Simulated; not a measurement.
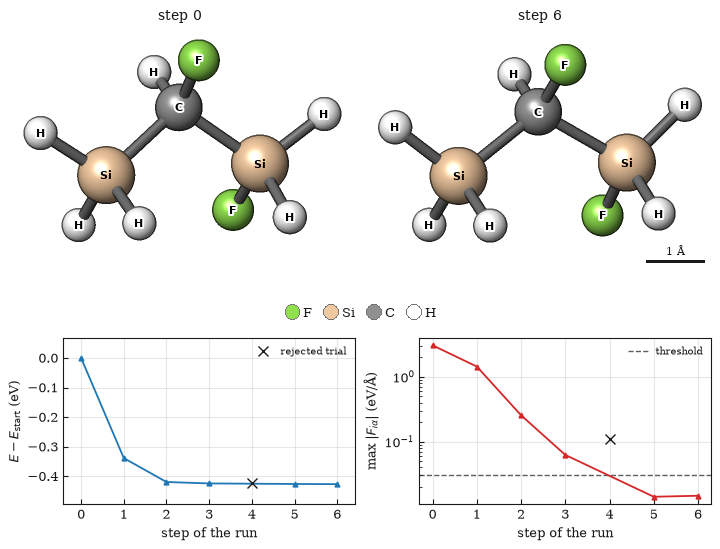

First and last geometry of a relaxation of CH6F2Si2 (coarse preliminary run), with the history of the run. The picture is a ball-and-stick view, seen at a tilt.

The start comes from a force field.

Computed with RKS PBE-D4/def2-SVP.

The input:
```yaml
crystal:
  periodic: [false, false, false]
  atoms:
    - {symbol: F, position_ang: [-2.029300, 0.734400, -0.761100]}
    - {symbol: Si, position_ang: [-1.244000, 0.606100, 0.585900]}
    - {symbol: C, position_ang: [-0.053500, -0.746600, 0.374000]}
    - {symbol: F, position_ang: [0.674700, -0.981800, 1.576800]}
    - {symbol: Si, position_ang: [1.215700, -0.179800, -0.860200]}
    - {symbol: H, position_ang: [-2.215500, 0.303300, 1.661100]}
    - {symbol: H, position_ang: [-0.594800, 1.920700, 0.931800]}
    - {symbol: H, position_ang: [-0.460800, -1.664200, 0.071700]}
    - {symbol: H, position_ang: [1.896600, 1.102100, -0.386800]}
    - {symbol: H, position_ang: [2.277100, -1.195600, -1.010400]}
    - {symbol: H, position_ang: [0.599200, 0.044600, -2.162100]}
basis:
  gaussian: {orbitals: def2-SVP}
hamiltonian: {xc: pbe, dispersion: d4}
relax: {f_tol: 0.03, max_steps: 200}
```

Run as
```bash
dft run in.yaml --threads 4 --pin off --events-out ev --progress --plain --max-ram 10444MiB
```

What do the curves and the structures tell?

It converged. The atom that moves furthest after the best rigid fit is F1 (0.21 Å). By element the largest moves are F 0.21 Å, H 0.18 Å, Si 0.15 Å, C 0.09 Å. Among the contacts that change: Si2–C3 1.814 → 1.903 Å, F1–Si2 1.564 → 1.642 Å, C3–H8 1.048 → 1.116 Å, C3–Si5 1.859 → 1.913 Å. Bond angles that change, for instance: Si2–C3–Si5 107.4° → 116.1°, Si2–C3–F4 111.1° → 104.5°, Si2–C3–H8 115.5° → 109.6°. The energy falls by 0.427 eV in 5 accepted moves (6 points after the start). The largest force component goes from 3.1 to 0.015 eV/Å. The line search rejected the trial step at point 4 of the run, counted from 0. Cost: 9.5 s on 4 threads of Arm Neoverse V1, on a shared host.
